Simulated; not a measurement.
# LuSiN2: what a guessed cell relaxes into, part 2 of 3

The task: take a trial cell of LuSiN2 to zero force and stress.

DFT PBE, scalar-relativistic, plane waves, PAW.

### Step 3. Coarse relaxation

Changes to input.yaml since step 2:

```diff
@@ -23 +23,6 @@
   eigenvalues: true
+relax:
+  adjacent_minimum: "off"
+  f_tol: 0.04
+  max_steps: 70
+  cell: { stress_tol: 0.4 }
```

Run with:

```console
$ dft run input.yaml --threads 1 --pin off --max-ram 2560MiB --backend cpu --events-out ev --progress --plain --runs-dir out
```

What it wrote:

```text
Warning: RAYON_NUM_THREADS=1 ignored (pool sized by the plan → 1); use --threads N
Engine: dft, x86_64-unknown-linux-gnu
Pseudopotentials: kind: paw
Pseudopotential: Lu, paw, valence charge 25, recommended cutoff 420 eV (normal), Lu.paw
Pseudopotential: Si, paw, valence charge 4, recommended cutoff 420 eV (normal), Si.paw
Pseudopotential: N, paw, valence charge 5, recommended cutoff 420 eV (normal), N.paw
Functional definition: PBE
  parameter kappa = 0.804
  parameter beta = 0.06672455060314922
  exchange = pbe_x(kappa = kappa, mu = beta*pi^2/3)
  correlation = pbe_c(beta = beta)
Crystal: 4 atoms, lattice volume = 56.243 Å³
Basis set: ecut = 420 eV, 1075 PW (Γ), exchange–correlation on 54×54×48 points (8 copies of the dense FFT grid, shifted against one another)
Bands: 24, of which v1, the nominal top of the filled ones, is band 20 counted from 1 (19 counted from 0)
Symmetry: 16 space group operations
Space group: P4/mmm (ITA 123), of the structure as read, at distance tolerance 3.8e-5 Å
k-points: 24 of 96
Non-local potential: Lu, projectors of the file, l = 0: 3, l = 1: 2, l = 2: 2, l = 3: 3
Non-local potential: Si, projectors of the file, l = 0: 2, l = 1: 2, l = 2: 2
Non-local potential: N, projectors of the file, l = 0: 2, l = 1: 2, l = 2: 1
PAW form: soft (Blöchl's): semilocal exchange-correlation on the pseudo side does not see the compensation charge
PAW one-centre angular grid: Lu, 590 points (default); XC on 64 Gauss nodes
PAW one-centre angular grid: Si, 110 points (default); XC on 64 Gauss nodes
PAW one-centre angular grid: N, 110 points (default); XC on 64 Gauss nodes
Initial density: superposition of atomic densities (neutral atoms: chi_scale 0, normalization atom), corrected by the library's trained network
Initial wavefunctions: pseudopotential atomic-orbital guess
Functional: x = pbe(κ = 0.804, μ = 0.2195149727645171), c = pbe(β = 0.06672455060314922)
SCF iter   1: F=—  HF=-16132.812583 eV  |F-HF|=—  |Δ(HF+E_count)|=         —  Δρ=1.11e-2  dr2=4.57e-2  ethr=1.77e-3  ⟨swp⟩=6.0  Hψ=3014  notcnv=0
preconditioner: auto → Kerker (q_TF=auto, 2.567 Å⁻¹)  [metal: Δε(μ)=0.023 eV  Ē_g=10.846 eV  σ=0.100 eV  W_gap=0.13  n_scr=18 (ndim 8)  ℏωp=30.1 eV  f_vac=0.000  D(μ)=3.68/eV (n_scr^D=30)]
SCF iter   2: F=—  HF=-16132.802891 eV  |F-HF|=—  |Δ(HF+E_count)|=   9.69e-3  Δρ=6.41e-3  dr2=1.84e-2  ethr=1.17e-4  ⟨swp⟩=2.0  Hψ=1161  notcnv=0
SCF iter   3: F=—  HF=-16132.799700 eV  |F-HF|=—  |Δ(HF+E_count)|=   3.19e-3  Δρ=2.10e-3  dr2=1.75e-3  ethr=4.71e-5  ⟨swp⟩=2.4  Hψ=1033  notcnv=0
SCF iter   4: F=—  HF=-16132.799063 eV  |F-HF|=—  |Δ(HF+E_count)|=   6.37e-4  Δρ=9.47e-4  dr2=3.59e-4  ethr=4.49e-6  ⟨swp⟩=2.1  Hψ=1050  notcnv=0
SCF iter   5: F=—  HF=-16132.799059 eV  |F-HF|=—  |Δ(HF+E_count)|=   4.08e-6  Δρ=2.62e-4  dr2=3.29e-5  ethr=9.20e-7  ⟨swp⟩=2.2  Hψ=946  notcnv=0
SCF iter   6: F=—  HF=-16132.798815 eV  |F-HF|=—  |Δ(HF+E_count)|=   2.45e-4  Δρ=1.13e-4  dr2=4.39e-6  ethr=8.45e-8  ⟨swp⟩=2.0  Hψ=1036  notcnv=0
SCF iter   7: F=—  HF=-16132.798816 eV  |F-HF|=—  |Δ(HF+E_count)|=   1.34e-6  Δρ=2.10e-5  dr2=1.84e-7  ethr=1.13e-8  ⟨swp⟩=2.0  Hψ=984  notcnv=0
SCF iter   8: F=-16132.798816 eV  HF=-16132.798816 eV  |F-HF|=1.23e-8  |Δ(HF+E_count)|=   6.08e-8  Δρ=5.72e-6  dr2=2.01e-8  ethr=2.56e-10  ⟨swp⟩=8.3  Hψ=3412  notcnv=0
SCF 1 converged in 8 iterations: F = -16132.798816 eV  dr2 = 2.01e-8
relax step   1: F+E_penalty+E_count = -16132.79881590 eV  Δ(F+E_penalty+E_count) = +0.000e0 eV  max|allowed force component| = 4.142e-30 eV/Å  Δτ_max = 0.0000 Å  P = +15.177 GPa  Ω = 56.243 Å³  (8 SCF iters, dr2 threshold 1.00e-7 eV, accepted)
Crystal: 4 atoms, lattice volume = 58.465 Å³
Basis set: ecut = 420 eV, 1119 PW (Γ), exchange–correlation on 54×54×48 points (8 copies of the dense FFT grid, shifted against one another)
Initial density: handed on by an earlier stage of this run
Initial wavefunctions: those handed on with the density
iter 1 solved again at ethr=5.13e-4 eV; its pass at ethr=3.10e-3 eV (dr2=2.00e-1 eV) is discarded
SCF iter   1: F=—  HF=-16133.392027 eV  |F-HF|=—  |Δ(HF+E_count)|=         —  Δρ=2.18e-2  dr2=2.01e-1  ethr=5.13e-4  ⟨swp⟩=1.9  Hψ=5270  notcnv=0
preconditioner: auto → Kerker (q_TF=auto, 2.550 Å⁻¹)  [metal: Δε(μ)=0.052 eV  Ē_g=10.811 eV  σ=0.100 eV  W_gap=0.29  n_scr=18 (ndim 8)  ℏωp=29.5 eV  f_vac=0.000  D(μ)=3.82/eV (n_scr^D=38)]
SCF iter   2: F=—  HF=-16133.358729 eV  |F-HF|=—  |Δ(HF+E_count)|=   3.33e-2  Δρ=8.46e-3  dr2=3.19e-2  ethr=5.13e-4  ⟨swp⟩=3.7  Hψ=1284  notcnv=0
SCF iter   3: F=—  HF=-16133.352723 eV  |F-HF|=—  |Δ(HF+E_count)|=   6.01e-3  Δρ=3.48e-3  dr2=4.61e-3  ethr=8.18e-5  ⟨swp⟩=2.8  Hψ=1299  notcnv=0
SCF iter   4: F=—  HF=-16133.351976 eV  |F-HF|=—  |Δ(HF+E_count)|=   7.47e-4  Δρ=1.12e-3  dr2=7.80e-4  ethr=1.18e-5  ⟨swp⟩=3.2  Hψ=1401  notcnv=0
SCF iter   5: F=—  HF=-16133.352152 eV  |F-HF|=—  |Δ(HF+E_count)|=   1.76e-4  Δρ=5.83e-4  dr2=1.50e-4  ethr=2.00e-6  ⟨swp⟩=2.9  Hψ=1316  notcnv=0
SCF iter   6: F=—  HF=-16133.351720 eV  |F-HF|=—  |Δ(HF+E_count)|=   4.32e-4  Δρ=1.19e-4  dr2=1.34e-5  ethr=3.85e-7  ⟨swp⟩=3.3  Hψ=1409  notcnv=0
SCF iter   7: F=—  HF=-16133.351724 eV  |F-HF|=—  |Δ(HF+E_count)|=   3.80e-6  Δρ=1.03e-4  dr2=4.53e-6  ethr=3.44e-8  ⟨swp⟩=3.0  Hψ=1433  notcnv=0
SCF iter   8: F=-16133.351723 eV  HF=-16133.351723 eV  |F-HF|=2.58e-7  |Δ(HF+E_count)|=   6.55e-7  Δρ=2.28e-5  dr2=2.68e-7  ethr=1.03e-9  ⟨swp⟩=9.8  Hψ=4662  notcnv=0
SCF 2 converged in 8 iterations: F = -16133.351723 eV  dr2 = 2.68e-7
relax step   2: F+E_penalty+E_count = -16133.35172288 eV  Δ(F+E_penalty+E_count) = -5.529e-1 eV  max|allowed force component| = 4.980e-30 eV/Å  Δτ_max = 0.0000 Å  P = +3.288 GPa  Ω = 58.465 Å³  energy of the carried Pulay correction = -5.210e-3 eV  (8 SCF iters, dr2 threshold 4.00e-7 eV, accepted)
Crystal: 4 atoms, lattice volume = 57.553 Å³
Basis set: ecut = 420 eV, 1131 PW (Γ), exchange–correlation on 54×54×48 points (8 copies of the dense FFT grid, shifted against one another)
iter 1 solved again at ethr=3.11e-4 eV; its pass at ethr=3.10e-3 eV (dr2=1.21e-1 eV) is discarded
SCF iter   1: F=—  HF=-16133.428309 eV  |F-HF|=—  |Δ(HF+E_count)|=         —  Δρ=1.17e-2  dr2=1.21e-1  ethr=3.11e-4  ⟨swp⟩=2.0  Hψ=5124  notcnv=0
preconditioner: auto → Kerker (q_TF=auto, 2.557 Å⁻¹)  [metal: Δε(μ)=0.019 eV  Ē_g=10.790 eV  σ=0.100 eV  W_gap=0.11  n_scr=18 (ndim 8)  ℏωp=29.8 eV  f_vac=0.000  D(μ)=3.65/eV (n_scr^D=38)]
SCF iter   2: F=—  HF=-16133.410118 eV  |F-HF|=—  |Δ(HF+E_count)|=   1.82e-2  Δρ=4.93e-3  dr2=2.54e-2  ethr=3.11e-4  ⟨swp⟩=2.8  Hψ=907  notcnv=0
SCF iter   3: F=—  HF=-16133.406672 eV  |F-HF|=—  |Δ(HF+E_count)|=   3.45e-3  Δρ=1.85e-3  dr2=2.06e-3  ethr=6.52e-5  ⟨swp⟩=3.0  Hψ=1217  notcnv=0
SCF iter   4: F=—  HF=-16133.405941 eV  |F-HF|=—  |Δ(HF+E_count)|=   7.31e-4  Δρ=1.28e-3  dr2=9.49e-4  ethr=5.27e-6  ⟨swp⟩=3.4  Hψ=1507  notcnv=0
SCF iter   5: F=—  HF=-16133.405888 eV  |F-HF|=—  |Δ(HF+E_count)|=   5.29e-5  Δρ=6.60e-4  dr2=3.96e-4  ethr=2.43e-6  ⟨swp⟩=2.8  Hψ=1277  notcnv=0
SCF iter   6: F=—  HF=-16133.405349 eV  |F-HF|=—  |Δ(HF+E_count)|=   5.39e-4  Δρ=9.77e-5  dr2=5.67e-6  ethr=1.01e-6  ⟨swp⟩=2.3  Hψ=968  notcnv=0
SCF iter   7: F=—  HF=-16133.405353 eV  |F-HF|=—  |Δ(HF+E_count)|=   3.59e-6  Δρ=2.84e-5  dr2=6.87e-7  ethr=1.45e-8  ⟨swp⟩=3.2  Hψ=1477  notcnv=0
SCF iter   8: F=-16133.405353 eV  HF=-16133.405353 eV  |F-HF|=8.39e-8  |Δ(HF+E_count)|=   3.48e-8  Δρ=1.24e-5  dr2=1.13e-7  ethr=1.03e-9  ⟨swp⟩=10.6  Hψ=4014  notcnv=0
SCF 3 converged in 8 iterations: F = -16133.405353 eV  dr2 = 1.13e-7
relax step   3: F+E_penalty+E_count = -16133.40535257 eV  Δ(F+E_penalty+E_count) = -5.363e-2 eV  max|allowed force component| = 2.761e-30 eV/Å  Δτ_max = 0.0000 Å  P = +0.712 GPa  Ω = 57.553 Å³  energy of the carried Pulay correction = -3.409e-3 eV  (8 SCF iters, dr2 threshold 4.00e-7 eV, accepted)
Crystal: 4 atoms, lattice volume = 58.341 Å³
iter 1 solved again at ethr=1.61e-5 eV; its pass at ethr=3.10e-3 eV (dr2=6.26e-3 eV) is discarded
SCF iter   1: F=—  HF=-16133.407163 eV  |F-HF|=—  |Δ(HF+E_count)|=         —  Δρ=2.13e-3  dr2=5.64e-3  ethr=1.61e-5  ⟨swp⟩=4.0  Hψ=5010  notcnv=0
preconditioner: auto → Kerker (q_TF=auto, 2.551 Å⁻¹)  [metal: Δε(μ)=0.039 eV  Ē_g=10.627 eV  σ=0.100 eV  W_gap=0.21  n_scr=18 (ndim 8)  ℏωp=29.6 eV  f_vac=0.000  D(μ)=3.31/eV (n_scr^D=30)]
SCF iter   2: F=—  HF=-16133.406249 eV  |F-HF|=—  |Δ(HF+E_count)|=   9.14e-4  Δρ=1.14e-3  dr2=1.96e-3  ethr=1.45e-5  ⟨swp⟩=1.4  Hψ=644  notcnv=0
SCF iter   3: F=—  HF=-16133.405953 eV  |F-HF|=—  |Δ(HF+E_count)|=   2.96e-4  Δρ=6.15e-4  dr2=2.36e-4  ethr=5.02e-6  ⟨swp⟩=2.5  Hψ=1109  notcnv=0
SCF iter   4: F=—  HF=-16133.405493 eV  |F-HF|=—  |Δ(HF+E_count)|=   4.60e-4  Δρ=3.62e-4  dr2=9.58e-5  ethr=6.05e-7  ⟨swp⟩=3.2  Hψ=1445  notcnv=0
SCF iter   5: F=—  HF=-16133.405469 eV  |F-HF|=—  |Δ(HF+E_count)|=   2.34e-5  Δρ=2.31e-4  dr2=5.19e-5  ethr=2.46e-7  ⟨swp⟩=3.2  Hψ=1317  notcnv=0
SCF iter   6: F=—  HF=-16133.405460 eV  |F-HF|=—  |Δ(HF+E_count)|=   9.12e-6  Δρ=7.97e-5  dr2=5.52e-6  ethr=1.33e-7  ⟨swp⟩=2.4  Hψ=944  notcnv=0
SCF iter   7: F=-16133.405459 eV  HF=-16133.405459 eV  |F-HF|=5.36e-8  |Δ(HF+E_count)|=   6.27e-7  Δρ=1.45e-5  dr2=7.14e-8  ethr=1.03e-9  ⟨swp⟩=9.8  Hψ=4753  notcnv=0
SCF 4 converged in 7 iterations: F = -16133.405459 eV  dr2 = 7.14e-8
relax step   4: F+E_penalty+E_count = -16133.40545942 eV  Δ(F+E_penalty+E_count) = -1.069e-4 eV  max|allowed force component| = 2.860e-30 eV/Å  Δτ_max = 0.0000 Å  P = -0.039 GPa  Ω = 58.341 Å³  energy of the carried Pulay correction = -5.095e-3 eV  (7 SCF iters, dr2 threshold 4.00e-7 eV, accepted)
Basis set: ecut = 420 eV, 1131 PW (Γ), exchange–correlation on 60×60×48 points (8 copies of the dense FFT grid, shifted against one another)
Initial wavefunctions: pseudopotential atomic-orbital guess (no wavefunctions were taken with the density)
iter 1 solved again at ethr=2.46e-7 eV; its pass at ethr=3.10e-3 eV (dr2=9.58e-5 eV) is discarded
SCF iter   1: F=—  HF=-16133.425978 eV  |F-HF|=—  |Δ(HF+E_count)|=         —  Δρ=7.73e-4  dr2=6.08e-5  ethr=2.46e-7  ⟨swp⟩=4.0  Hψ=5345  notcnv=0
preconditioner: auto → Kerker (q_TF=auto, 2.551 Å⁻¹)  [metal: Δε(μ)=0.048 eV  Ē_g=10.634 eV  σ=0.100 eV  W_gap=0.25  n_scr=18 (ndim 8)  ℏωp=29.6 eV  f_vac=0.000  D(μ)=3.48/eV (n_scr^D=30)]
SCF iter   2: F=—  HF=-16133.426191 eV  |F-HF|=—  |Δ(HF+E_count)|=   2.12e-4  Δρ=4.01e-4  dr2=1.28e-5  ethr=1.56e-7  ⟨swp⟩=2.0  Hψ=937  notcnv=0
SCF iter   3: F=—  HF=-16133.426243 eV  |F-HF|=—  |Δ(HF+E_count)|=   5.28e-5  Δρ=7.67e-5  dr2=9.15e-7  ethr=3.27e-8  ⟨swp⟩=2.0  Hψ=1026  notcnv=0
SCF iter   4: F=—  HF=-16133.426244 eV  |F-HF|=—  |Δ(HF+E_count)|=   7.62e-7  Δρ=2.93e-5  dr2=2.04e-7  ethr=2.35e-9  ⟨swp⟩=3.1  Hψ=1358  notcnv=0
SCF iter   5: F=—  HF=-16133.426244 eV  |F-HF|=—  |Δ(HF+E_count)|=   1.89e-7  Δρ=5.89e-6  dr2=1.14e-8  ethr=5.24e-10  ⟨swp⟩=2.2  Hψ=979  notcnv=0
SCF iter   6: F=-16133.426244 eV  HF=-16133.426244 eV  |F-HF|=5.17e-10  |Δ(HF+E_count)|=   6.99e-9  Δρ=1.09e-6  dr2=6.97e-10  ethr=6.56e-12  ⟨swp⟩=7.8  Hψ=3560  notcnv=0
SCF 5 converged in 6 iterations: F = -16133.426244 eV  dr2 = 6.97e-10
relax step   5: F+E_penalty+E_count = -16133.42624430 eV  Δ(F+E_penalty+E_count) = -2.078e-2 eV  max|allowed force component| = 8.875e-30 eV/Å  Δτ_max = 0.0000 Å  P = +0.408 GPa  Ω = 58.341 Å³  stress off target by 8.23e-1 GPa  SCF on the basis re-selected at this cell (its energy is not comparable with the rows above)  (6 SCF iters)
basis re-selected at this cell: Δ(F+E_penalty+E_count) = -2.078e-2 eV, ΔP = +0.447 GPa vs the last step (what re-selecting the basis moved, of the pressure what is left beyond the Pulay correction that the steps carried, after the strain that the cell walked since its last selection, with what the two solves' SCF thresholds leave and, on support functions, any second-order correction that the steps lacked; it is no measure of the basis error at this ecutwfc). The dense FFT grid was sized anew with the basis: this SCF ran on 30×30×24 points, the steps before it on 27×27×24, so part of this shift can come from that change (see relax.cell in the input reference). This SCF's stress stands 8.23e-1 GPa from its target on what of the cell is left free (relax.cell.stress_tol is 4.00e-1 GPa) and its largest allowed force component is 8.87e-30 eV/Å (relax.f_tol is 4.00e-2 eV/Å): not within both, so this SCF does not close the relaxation
Crystal: 4 atoms, lattice volume = 58.318 Å³
iter 1 solved again at ethr=5.64e-6 eV; its pass at ethr=3.10e-3 eV (dr2=2.20e-3 eV) is discarded
SCF iter   1: F=—  HF=-16133.427421 eV  |F-HF|=—  |Δ(HF+E_count)|=         —  Δρ=1.56e-3  dr2=2.16e-3  ethr=5.64e-6  ⟨swp⟩=2.2  Hψ=3473  notcnv=0
preconditioner: auto → Kerker (q_TF=auto, 2.551 Å⁻¹)  [metal: Δε(μ)=0.060 eV  Ē_g=10.642 eV  σ=0.100 eV  W_gap=0.32  n_scr=18 (ndim 8)  ℏωp=29.6 eV  f_vac=0.000  D(μ)=3.82/eV (n_scr^D=38)]
SCF iter   2: F=—  HF=-16133.427146 eV  |F-HF|=—  |Δ(HF+E_count)|=   2.74e-4  Δρ=6.72e-4  dr2=4.26e-4  ethr=5.55e-6  ⟨swp⟩=1.1  Hψ=593  notcnv=0
SCF iter   3: F=—  HF=-16133.427107 eV  |F-HF|=—  |Δ(HF+E_count)|=   3.92e-5  Δρ=1.89e-4  dr2=1.15e-5  ethr=1.09e-6  ⟨swp⟩=2.0  Hψ=898  notcnv=0
SCF iter   4: F=—  HF=-16133.427195 eV  |F-HF|=—  |Δ(HF+E_count)|=   8.85e-5  Δρ=1.36e-4  dr2=7.78e-6  ethr=2.96e-8  ⟨swp⟩=3.4  Hψ=1349  notcnv=0
SCF iter   5: F=—  HF=-16133.427196 eV  |F-HF|=—  |Δ(HF+E_count)|=   9.92e-7  Δρ=1.54e-4  dr2=1.61e-5  ethr=1.99e-8  ⟨swp⟩=2.1  Hψ=1049  notcnv=0
SCF iter   6: F=—  HF=-16133.427194 eV  |F-HF|=—  |Δ(HF+E_count)|=   2.02e-6  Δρ=5.22e-5  dr2=1.90e-6  ethr=1.99e-8  ⟨swp⟩=2.1  Hψ=875  notcnv=0
SCF iter   7: F=-16133.427194 eV  HF=-16133.427194 eV  |F-HF|=1.20e-7  |Δ(HF+E_count)|=   2.22e-7  Δρ=1.35e-5  dr2=1.32e-7  ethr=1.03e-9  ⟨swp⟩=6.1  Hψ=3575  notcnv=0
SCF 6 converged in 7 iterations: F = -16133.427194 eV  dr2 = 1.32e-7
relax step   6: F+E_penalty+E_count = -16133.42719407 eV  Δ(F+E_penalty+E_count) = -9.498e-4 eV  max|allowed force component| = 2.465e-30 eV/Å  Δτ_max = 0.0000 Å  P = +0.076 GPa  Ω = 58.318 Å³  energy of the carried Pulay correction = -1.844e-5 eV  (7 SCF iters, dr2 threshold 4.00e-7 eV, accepted)
iter 1 solved again at ethr=4.98e-8 eV; its pass at ethr=3.10e-3 eV (dr2=1.94e-5 eV) is discarded
SCF iter   1: F=—  HF=-16133.427149 eV  |F-HF|=—  |Δ(HF+E_count)|=         —  Δρ=4.07e-5  dr2=3.79e-7  ethr=4.98e-8  ⟨swp⟩=4.9  Hψ=5507  notcnv=0
preconditioner: auto → Kerker (q_TF=auto, 2.551 Å⁻¹)  [metal: Δε(μ)=0.046 eV  Ē_g=10.636 eV  σ=0.100 eV  W_gap=0.25  n_scr=18 (ndim 8)  ℏωp=29.6 eV  f_vac=0.000  D(μ)=3.74/eV (n_scr^D=38)]
SCF iter   2: F=—  HF=-16133.427245 eV  |F-HF|=—  |Δ(HF+E_count)|=   9.58e-5  Δρ=2.02e-5  dr2=4.43e-8  ethr=9.73e-10  ⟨swp⟩=3.1  Hψ=1351  notcnv=0
SCF iter   3: F=—  HF=-16133.427245 eV  |F-HF|=—  |Δ(HF+E_count)|=   4.36e-7  Δρ=1.05e-5  dr2=8.11e-9  ethr=1.14e-10  ⟨swp⟩=2.5  Hψ=1123  notcnv=0
SCF iter   4: F=—  HF=-16133.427246 eV  |F-HF|=—  |Δ(HF+E_count)|=   1.45e-7  Δρ=4.74e-6  dr2=2.99e-9  ethr=2.08e-11  ⟨swp⟩=2.4  Hψ=1063  notcnv=0
iter 5 did not close the SCF: its close was put off for the readings that it lacked (scf_convergence_deferred on its scf_iter line)
SCF iter   5: F=-16133.427246 eV  HF=-16133.427246 eV  |F-HF|=1.18e-9  |Δ(HF+E_count)|=   3.25e-8  Δρ=1.06e-6  dr2=2.50e-10  ethr=7.67e-12  ⟨swp⟩=2.4  Hψ=962  notcnv=0
SCF iter   6: F=-16133.427246 eV  HF=-16133.427246 eV  |F-HF|=4.00e-11  |Δ(HF+E_count)|=   1.30e-9  Δρ=2.33e-7  dr2=1.78e-11  ethr=1.00e-12  ⟨swp⟩=4.6  Hψ=3048  notcnv=0
SCF 7 converged in 6 iterations: F = -16133.427246 eV  dr2 = 1.78e-11
relax step   7: F+E_penalty+E_count = -16133.42724563 eV  Δ(F+E_penalty+E_count) = -5.156e-5 eV  max|allowed force component| = 5.916e-31 eV/Å  Δτ_max = 0.0000 Å  P = +0.081 GPa  Ω = 58.318 Å³  stress off target by 1.28e-1 GPa  SCF on the basis re-selected at this cell (its energy is not comparable with the rows above)  (6 SCF iters)
basis re-selected at this cell: Δ(F+E_penalty+E_count) = -5.156e-5 eV, ΔP = +0.005 GPa vs the last step (what re-selecting the basis moved, of the pressure what is left beyond the Pulay correction that the steps carried, after the strain that the cell walked since its last selection, with what the two solves' SCF thresholds leave and, on support functions, any second-order correction that the steps lacked; it is no measure of the basis error at this ecutwfc). This SCF's stress stands 1.28e-1 GPa from its target on what of the cell is left free (relax.cell.stress_tol is 4.00e-1 GPa) and its largest allowed force component is 5.92e-31 eV/Å (relax.f_tol is 4.00e-2 eV/Å): within both
SCF converged after 6 iterations
Free energy (F): -16133.427246 eV
Harris-Foulkes:  -16133.427246 eV  (|F-HF|=4.00e-11)
Internal energy: -16133.408523 eV  (E = F + TS)
E sigma→0 (E₀):  -16133.417884 eV
Entropy (-TS):   -0.018722 eV (-4.681 meV/atom)
Fermi energy:    10.721337 eV
--- Per-component energies (eV) ---
  E_band       = 14.405042
  E_kinetic    = 714.205165
  E_local      = -8132.434188  (includes V_loc(G=0)·N_el)
  E_nonlocal   = 690.294059
  E_hartree    = 3441.746314
  E_xc         = -392.887473
  E_vxc        = -456.733865  (∫ρ·V_xc dr)
  E_paw        = -8137.357343  (= ΣΔE_a)
  E_vpaw       = 315.581121  (= ΣTr[D̂ρ^β])
  E_aug_tail   = 0.000235  (compensation charges beyond the density's cutoff)
  E_ewald      = -4316.975292
  E_smearing   = -0.018722  (= −TS)
  E_closure    = -0.000000  (closes the sum)
  Σ components = -16133.427246   (vs F -16133.427246, Δ=0.00e0)
--- Forces (eV/Å), atoms counted from 1 ---
  atom   1  Lu     0.00000000     0.00000000     0.00000000
  atom   2  Si     0.00000000     0.00000000     0.00000000
  atom   3  N     -0.00000000     0.00000000     0.00000000
  atom   4  N      0.00000000     0.00000000     0.00000000
  max |Σ_I F_I| component: 7.89e-31 eV/Å
--- Stress (GPa, compression-positive) ---
        0.127834       0.000000       0.000000
        0.000000       0.127834       0.000000
        0.000000       0.000000      -0.013065
  P = ⅓ Tr σ = 0.0809 GPa (0.809 kbar)
--- Band table (eV; the first three rows and the last of 24) ---
  k-point 0: bands = ["-44.0417", "-14.8773", "-14.8053", "-14.8053", "-3.6926", "-2.2362", "5.3941", "6.8054", "6.8054", "6.8758", "6.8758", "6.9595", "7.0386", "7.1192", "7.4688", "7.4688", "9.7629", "10.2963", "10.8961", "10.8961", "10.9548", "13.9101", "15.6734", "15.6734"]
  k-point 1: bands = ["-44.0339", "-15.0301", "-14.7883", "-14.7883", "-3.4936", "-2.1401", "5.0001", "6.8829", "6.8829", "6.8989", "6.8989", "6.9626", "7.0094", "7.1120", "7.6375", "7.6375", "9.3616", "10.3185", "10.9553", "10.9553", "11.7533", "13.9183", "13.9183", "14.1744"]
  k-point 2: bands = ["-44.0183", "-15.3236", "-14.7540", "-14.7540", "-3.0413", "-1.9355", "4.0492", "6.9024", "6.9024", "6.9229", "6.9689", "7.0073", "7.0073", "7.0981", "8.2468", "8.2468", "9.2883", "9.7551", "11.0898", "11.0898", "11.8288", "11.8288", "13.0613", "14.8197"]
  k-point 23: bands = ["-44.0094", "-15.4500", "-14.8511", "-14.8511", "-1.0820", "-1.0820", "5.0796", "5.3599", "6.0698", "6.0698", "6.9531", "7.0364", "7.0893", "7.0893", "7.0943", "7.1623", "7.2591", "7.2591", "7.6701", "10.9540", "14.3566", "14.8681", "15.6739", "15.6739"]
--- Relaxed structure (5 steps of the walk, 5 accepted, 2 SCFs on fresh bases) ---
  F+E_penalty+E_count = -16133.42724563 eV   max|allowed force component| = 5.916e-31 eV/Å   (the final SCF, on the basis selected at the relaxed cell)
  cell:  # Å, volume = 58.3182 Å³
    - [4.281059653101566, -2.428281679778109e-33, 0.0]
    - [-2.529460083102197e-33, 4.281059653101566, 0.0]
    - [0.0, 0.0, 3.1820112821156012]
  atoms:
    - { symbol: Lu, position: [-9.566020385041324e-36, 2.5316665671034275e-36, 0.0] }
    - { symbol: Si, position: [0.5, 0.5, 0.5] }
    - { symbol: N, position: [0.5, -2.1754228287105547e-36, 0.0] }
    - { symbol: N, position: [3.6897507199445114e-35, 0.5, 0.0] }
```

Wall time 11 s (1 thread of Intel Xeon 6975P-C (Granite Rapids), shared host); peak memory 0.43 GiB.

Step by step:

| step | energy from step 1 (eV/cell) | largest force component (eV/Å) | pressure (GPa) | volume (Å³) |
| --- | --- | --- | --- | --- |
| 1 | 0.0000 | 0.0000 | 15.18 | 56.24 |
| 2 | -0.5529 | 0.0000 | 3.29 | 58.46 |
| 3 | -0.6065 | 0.0000 | 0.71 | 57.55 |
| 4 | -0.6066 | 0.0000 | -0.04 | 58.34 |
| 5 | -0.6274 | 0.0000 | 0.41 | 58.34 |
| 6 | -0.6284 | 0.0000 | 0.08 | 58.32 |
| 7 | -0.6284 | 0.0000 | 0.08 | 58.32 |

Step 1 is the start. Steps 5, 7 each repeat the geometry before them on a plane-wave basis chosen anew, so the energy can jump there without any move.

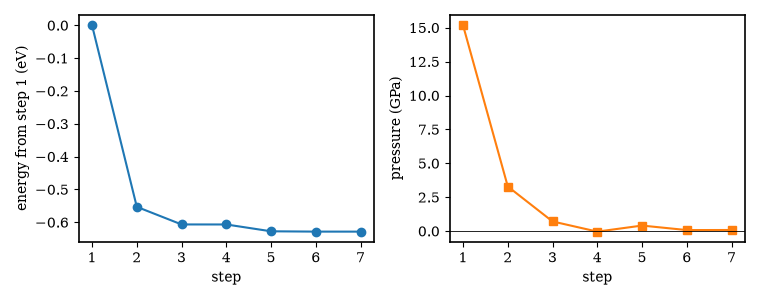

Energy and pressure along the relaxation.

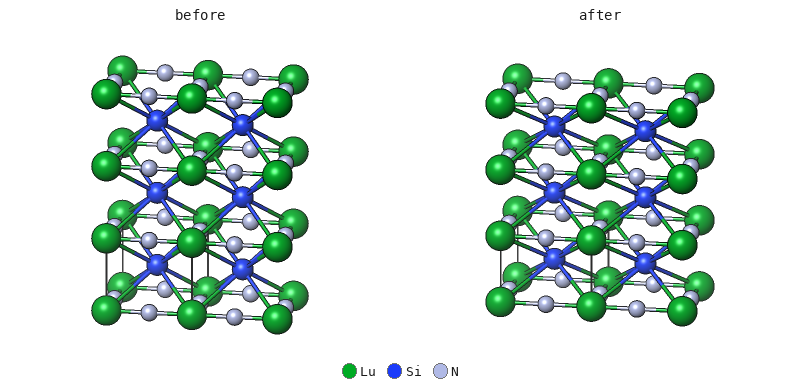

Before and after, at one scale.

|  | before | after | change |
| --- | --- | --- | --- |
| a (Å) | 4.026 | 4.281 | +6.3 % |
| b (Å) | 4.026 | 4.281 | +6.3 % |
| c (Å) | 3.471 | 3.182 | -8.3 % |
| volume (Å³/atom) | 14.06 | 14.58 | +3.7 % |
| shortest distance (Å) | 2.013 | 2.141 | +6.3 % |
| space group (0.01 Å) | P4/mmm | P4/mmm | same |

The run keeps the 16 symmetry operations of the start, so it could not have lowered the symmetry.

(Continued in part 3 of 3.)
